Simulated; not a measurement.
# The gap of InGaP2 (zincblende [001] superlattice) (Pmm2): a ladder of methods and an error budget, part 2 of 2

Aim: a best estimate of the quasiparticle gap of InGaP2 (zincblende [001] superlattice) (Pmm2), with each correction and its cost laid out.

Density functionals, hybrids, G0W0, plane waves, PAW. Known limits of the many-body steps: not at the basis limit; no spin-orbit coupling; coarse k mesh.

So far. Step 4 (HSE06): The gap stands +0.95 eV against PBEsol. Step 5 (G0W0, 4×4×4 mesh, 44 empty bands, screening to 36 eV …): The gap on the mesh goes from 0.89 eV to 1.65 eV, a correction of +0.76 eV. Between the two edge states, bare exchange in place of the xc potential would open the gap by 5.87 eV, and correlation takes back 5.11 eV.

The structure was built from a prototype and need not be the compound's stable phase.

### 6. G0W0, 4×4×4 mesh, 175 empty bands, screening to 90 eV, PAW set soft_1 files

Level of this step: G0W0 on PBEsol, plane waves, PAW; PAW set soft_1.

Another rung: the empty bands reach about as high as the screening cutoff, so the two stay in balance.

input.yaml reads:

```yaml
crystal:
  lattice:
    - [3.9934977685, 0.0, 0.0]
    - [0.0, 3.9912654442, 0.0]
    - [0.0, 0.0, 5.684030247]
  atoms:
    - { symbol: Ga, position: [0.0, 0.0, 0.1160816638] }
    - { symbol: P, position: [0.5, 0.0, 0.3446070586] }
    - { symbol: In, position: [0.5, 0.5, 0.6160108599] }
    - { symbol: P, position: [0.0, 0.5, 0.8870576487] }
kpoints:
  mp_grid: { grid: [4, 4, 4] }
hamiltonian:
  xc: pbesol
  pseudopotentials: { kind: paw, paw: { folder: soft_1 }, xc_functional: pbe }
scf:
  occupations: { method: fixed }
gw:
  n_empty_bands: 175
  ecut_chi: 90.0
  qp_bands: [v2, c2]
  qp_kpoints: band_edges
  screening: { model: contour_deformation }
```

Run with:

```console
$ dft run input.yaml --threads 4 --pin off --max-ram 17510MiB --backend cpu --events-out ev --progress --plain --runs-dir out
```

Numbers of over 12 decimals in the logs are rounded to 6 here.

Log:

```text
[...]
Crystal: 4 atoms, lattice volume = 90.598 Å³
Basis set: ecut = 420 eV, 1787 PW (Γ)
Bands: 22, of which v1, the nominal top of the filled ones, is band 18 counted from 1 (17 counted from 0)
Symmetry: 4 space group operations
[...]
k-points: 27 of 64 (time reversal used)
[...]
SCF iter   1: F=—  HF=-10750.188227 eV  |F-HF|=—  |Δ(HF+E_count)|=         —  Δρ=3.88e-2  dr2=1.41e0  ethr=3.10e-3  ⟨swp⟩=5.2  Hψ=2628  notcnv=0  defer=45
[...]
SCF iter   8: F=-10749.802777 eV  HF=-10749.802777 eV  |F-HF|=1.07e-7  |Δ(HF+E_count)|=   2.05e-6  Δρ=1.02e-5  dr2=6.01e-8  ethr=2.78e-10  ⟨swp⟩=8.0  Hψ=2942  notcnv=0
SCF 1 converged in 8 iterations: F = -10749.802777 eV  dr2 = 6.01e-8
[...]
G₀W₀ screening: q 1/27
[... further progress lines ...]
SCF converged after 8 iterations
Free energy (F): -10749.802777 eV
[...]
Internal energy: -10749.802777 eV  (E = F + TS)
E sigma→0 (E₀):  -10749.802777 eV
Fermi energy:    7.061292 eV
[...]
--- Band table (eV; the first three rows and the last of 27) ---
  k-point 0: bands = [... 14 lower, 4.4298, 6.8585, 7.0541, 7.0613, 7.9510, 8.6660, 9.0187, 10.9419]
  k-point 1: bands = [... 14 lower, 4.6601, 5.3582, 6.4911, 6.4982, 8.6707, 8.9978, 9.8504, 10.4342]
  k-point 2: bands = [... 14 lower, 5.0734, 5.0825, 5.8083, 5.8149, 9.0667, 9.1019, 10.2519, 10.6982]
  k-point 26: bands = [... 14 lower, 3.6406, 3.7637, 3.7958, 3.7961, 11.3909, 11.3918, 11.4772, 11.5994]
[...]
0    17      7.0541   -16.9228     1.3885   -15.2116  0.7481     6.7283     6.7315  root
     0    18      7.0613   -16.9207     1.3871   -15.2111  0.7481     6.7357     6.7389  root
     0    19      7.9510   -10.3008    -3.7586   -14.4600  0.7652     8.3567     8.3515  root
     0    20      8.6660    -7.2197    -3.6919   -11.0454  0.7734     8.8002     8.7997  root
     3    17      5.7790   -15.6966     1.5328   -13.8182  0.7436     5.4293     5.4335  root
     3    18      6.8072   -16.7732     1.4889   -14.9511  0.7464     6.4705     6.4740  root
     3    19      8.8771    -7.8700    -3.9268   -12.0699  0.7642     9.1526     9.1502  root
     3    20      9.8077    -9.0157    -4.1469   -13.5042  0.7589    10.1534    10.1493  root
     4    17      6.3798   -16.3069     1.4193   -14.5544  0.7471     6.0431     6.0466  root
     4    18      6.4788   -16.4850     1.5906   -14.5475  0.7446     6.1280     6.1320  root
     4    19      8.6688    -8.7589    -3.8797   -12.9810  0.7650     9.0151     9.0113  root
     4    20      9.5547    -7.8243    -4.0775   -12.1734  0.7657     9.8286     9.8262  root
     8    17      5.9626   -16.2023     1.6125   -14.2419  0.7437     5.6107     5.6148  root
     8    18      6.3078   -16.4198     1.7104   -14.3533  0.7422     5.9474     5.9517  root
     8    19      8.1686    -9.0666    -3.7213   -13.1333  0.7679     8.5177     8.5140  root
     8    20      8.6830    -9.2610    -3.8980   -13.4998  0.7690     9.0274     9.0238  root
     9    17      5.7770   -15.6944     1.5335   -13.8152  0.7436     5.4272     5.4314  root
     9    18      6.8139   -16.7718     1.4878   -14.9510  0.7464     6.4774     6.4809  root
     9    19      8.8890    -7.8687    -3.9290   -12.0711  0.7642     9.1647     9.1623  root
     9    20      9.8142    -9.0137    -4.1486   -13.5040  0.7589    10.1598    10.1558  root
    14    17      5.7167   -16.1237     1.7194   -14.0386  0.7407     5.3463     5.3511  root
    14    18      6.0680   -16.1752     1.5784   -14.2430  0.7446     5.7099     5.7141  root
    14    19      9.9478    -8.1648    -4.1373   -12.6444  0.7604    10.2941    10.2900  root
    14    20      9.9638    -8.5227    -4.2056   -13.0743  0.7593    10.3139    10.3097  root
[...]
22    17      5.0247   -15.7951     1.9522   -13.4478  0.7340     4.6234     4.6296  root
    22    18      5.2380   -15.8432     1.9137   -13.5449  0.7354     4.8476     4.8534  root
    22    19      9.3673    -7.6762    -3.9405   -11.8547  0.7693     9.6070     9.6052  root
    22    20      9.3780    -7.5473    -3.8906   -11.6713  0.7689     9.6130     9.6114  root
    24    17      4.4781   -15.6557     2.1925   -13.0568  0.7253     4.0647     4.0717  root
    24    18      4.6774   -15.6622     2.1717   -13.0869  0.7259     4.2667     4.2738  root
    24    19      8.5630    -6.7761    -3.6735   -10.5657  0.7785     8.6794     8.6791  root
    24    20      8.5640    -6.7757    -3.6737   -10.5656  0.7785     8.6805     8.6801  root
```

Wall time 2.4 min (4 threads of Arm Neoverse N1, shared host); peak memory 0.91 GiB.

Numbers from this step:

| Item | Value |
| --- | --- |
| bands summed | 193 |
| RPA ε∞ on this mesh (eigenvalues) | 15.61, 20.61, 20.74 |
| plane waves in the screening matrix | 181 |
| q-points in the mesh | 64 |
| G0W0 gap on the mesh | 1.613 eV |
| k of the valence top | 0, 0, 0 |
| k of the conduction bottom | 0, 0, 0 |
| starting gap on the mesh | 0.8897 eV |
| Z at the valence top | 0.7481 |
| Z at the conduction bottom | 0.7652 |
| least direct G0W0 gap on the computed points | 1.613 eV |

Against the run with 4×4×4 mesh, 44 empty bands, screening to 36 eV, PAW set soft_1 files, the gap moves by −0.03 eV.

Limits: finite bands, cutoff and mesh; no spin-orbit coupling; coarse k mesh. v1 is the top filled band, c1 the lowest empty one. Levels before and after the correction, in eV, zero at the valence-band top of each column:

|  | conduction bottom | valence top |
| --- | --- | --- |
| Kohn-Sham | 0.89 | 0.00 |
| G0W0 | 1.61 | 0.00 |

|  | level | occupation | energy (eV) |
| --- | --- | --- | --- |
| Kohn-Sham | Γ v2 | 2 | -0.007 |
| Kohn-Sham | Γ v1 | 2 | 0.000 |
| Kohn-Sham | Γ c1 | 0 | 0.890 |
| Kohn-Sham | Γ c2 | 0 | 1.605 |
| G0W0 | Γ v2 | 2 | -0.007 |
| G0W0 | Γ v1 | 2 | 0.000 |
| G0W0 | Γ c1 | 0 | 1.613 |
| G0W0 | Γ c2 | 0 | 2.061 |

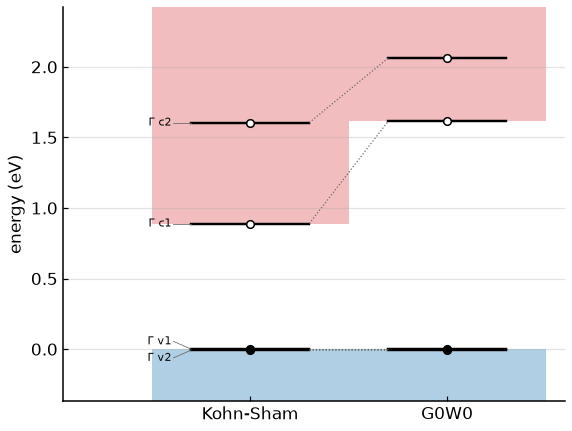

Levels before and after the correction. Shaded: valence and conduction bands. Filled marks are occupied levels, open marks empty ones.

How the two edges are built up, in eV (the quasiparticle level is the starting level plus Σx plus Σc less Vxc):

| run | edge | start | Σx | Σc | Vxc | Z | QP |
| --- | --- | --- | --- | --- | --- | --- | --- |
| 62 bands | valence top | 7.06 | -16.92 | 1.91 | -15.21 | 0.76 | 7.26 |
| 62 bands | conduction bottom | 7.95 | -10.30 | -3.20 | -14.46 | 0.77 | 8.91 |
| 193 bands | valence top | 7.06 | -16.92 | 1.39 | -15.21 | 0.75 | 6.74 |
| 193 bands | conduction bottom | 7.95 | -10.30 | -3.76 | -14.46 | 0.77 | 8.35 |

### 7. The ladder

Times are wall times on 4 threads of Arm Neoverse N1, shared host, good to a factor of about two. G0W0 rows are gaps on the mesh, lowered by the amount that the mesh misses the start's edges, a rough step that assumes the same correction there.

| level | gap (eV) | least direct gap (eV) | time |
| --- | --- | --- | --- |
| PBEsol | 0.90 | 0.90 | 11 s |
| PBEsol+SOC | 0.87 | 0.87 | 36 s |
| HSE06 | 1.84 | 1.84 | 81 s |
| G0W0@PBEsol (44 empty bands) | 1.65 | - | 42 s |
| G0W0@PBEsol (175 empty bands) | 1.61 | - | 2.4 min |

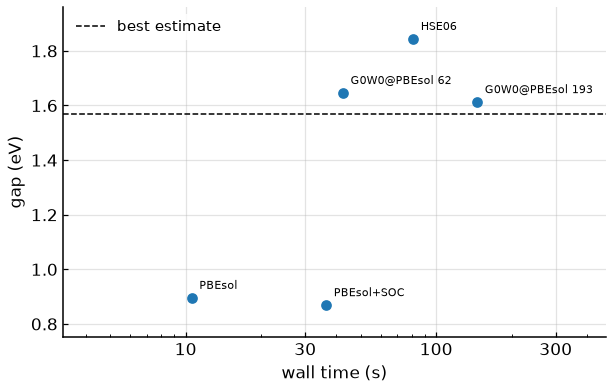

Result against wall time.

### 8. Adding up the best estimate

| term | eV | running total (eV) |
| --- | --- | --- |
| G0W0 on the mesh, top rung | 1.613 | 1.613 |
| to the limit, by a line in one over the bands through the two top rungs | −0.016 | 1.597 |
| spin-orbit change, from PBEsol | −0.027 | 1.570 |

### 9. Summary of results

| Quantity | Value |
| --- | --- |
| PBEsol gap | 0.90 eV, direct |
| HSE06 | 1.84 eV |
| G0W0, top rung on the mesh | 1.61 eV |
| best estimate, G0W0@PBEsol with spin-orbit change | 1.57 eV |
| GW settings of the top rung | 4×4×4 mesh, 175 empty bands, screening to 90 eV, PAW set soft_1 files |
| known limits | one-shot GW, static lattice; one k mesh, untested; coarse k mesh |

What this shows: The best estimate for G0W0@PBEsol is 1.57 eV, direct on the mesh, against 0.87 eV at the start (both with spin-orbit coupling). The limit rests on the two highest rungs, unchecked by another pair. Among the functionals HSE06 comes nearest: +0.25 eV from the estimate without its spin-orbit term (1.60 eV). All runs took 5.3 min, 60 % of it in G0W0. The 4×4×4 mesh is coarse for this cell (its supercell is 16 Å along the shortest edge). The RPA ε∞ on it, from the PBEsol start, is 15.61, 20.61 and 20.74; such meshes misread the long-range screening, most where the gap is narrow.

[Paths, hosts, dates, memory and timing lines, banners, echoed tables and standing remarks are left out of the program output.]

[Logs are printed without paths, hosts, clocks, repeated set-up lines and the standing remarks that a program may print on its own settings, such as how far it seeks lower states.]

[Runs of the session that timed out or met a known fault of the program may be left out.]

[Cells called generated may have been cut or substituted from an entry of the Crystallography Open Database or the Materials Project.]

[Hosts, paths, dates, database ids (printed as entryN), source tags and the programs' standing remarks are cut or masked in the printed files.]
